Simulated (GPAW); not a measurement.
BiB3As2 (ordered alloy, started on the zincblende lattice) (P3m1), treated twice.

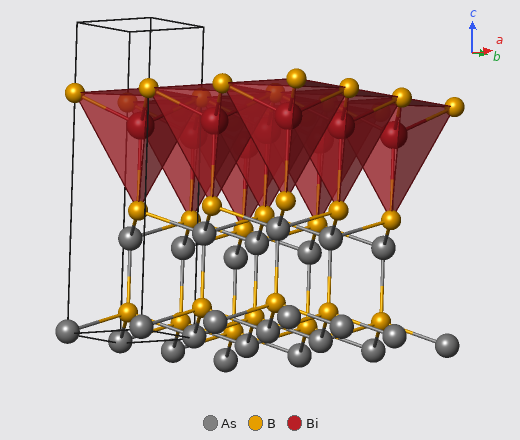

The structure (arsenic grey, boron orange, bismuth red). Bonds to atoms that aren't drawn are left out. 3×3×1 cells are drawn. Some periodic images of atoms are drawn too.

The structure was built from a prototype and need not be the compound's stable phase.

```xyz
6
Lattice="3.5712 0.0000 0.0000 -1.7856 3.0928 0.0000 0.0000 0.0000 8.7711" Properties=species:S:1:pos:R:3 pbc="T T T"
As    0.0000    0.0000    0.0644
B     0.0000    2.0618    0.7324
As    0.0000    2.0618    2.8201
B     1.7856    1.0309    3.4701
Bi    1.7856    1.0309    5.8629
B     0.0000    0.0000    6.7851
```

The structure was relaxed with PBE. The structure type comes from a generator and need not be one that this composition takes. The runs that relaxed it are not among those shown. Spin-orbit coupling is left out unless a run names it.

The first (GPAW, G0W0 on PBE, PAW, 3×3×2 mesh, 151 bands, screening to 78 eV, Godby-Needs plasmon pole) moved the gap on the mesh from 0.55 eV to 0.93 eV.

**Question.** What gap does the second give (GPAW, G0W0 on PBE, PAW, 3×3×2 mesh, 151 bands, screening to 78 eV, full frequency, Hilbert transform)?

0.95 eV, that is +0.02 eV from the first. These two treatments agree here; that need not hold for other pole counts or grids.

These stock PAW sets were not made for GW; the filled d or f shell of As lies in the frozen core, which bears on start and correction.

In the G0W0 run levels were corrected at 2 k points alone, so a gap called «on the mesh» is the least over those, and an edge elsewhere would be missed.

Wall times in the study that this comes from, which may hold more runs than are used here (GPAW, PBE, BiB3As2, 6 atoms, cutoff 600 eV), all on 4 MPI ranks of Arm Neoverse V1, shared host:

| run | k-mesh | bands | screening cutoff | frequencies | wall time |
| --- | --- | --- | --- | --- | --- |
| SCF | 6×6×4 | – | – | – | 18 s |
| states at fixed density | 3×3×2 | 336 | – | – | 70 s |
| G0W0 | 3×3×2 | 151 | 78 eV | plasmon pole | 30 s |
| G0W0 | 3×3×2 | 151 | 78 eV | full frequency | 61 s |

Each time is that of one step. Some steps read the files of earlier runs, which need not all be listed here.

[Paths, hosts, dates, memory and timing lines, banners, echoed tables and standing remarks are left out of the program output.]

[Logs are printed without paths, hosts, clocks, repeated set-up lines and the standing remarks that a program may print on its own settings, such as how far it seeks lower states.]

[Runs of the session that timed out or met a known fault of the program may be left out.]

[Hosts, paths, dates, database ids (printed as entryN), source tags and the programs' standing remarks are cut or masked in the printed files.]
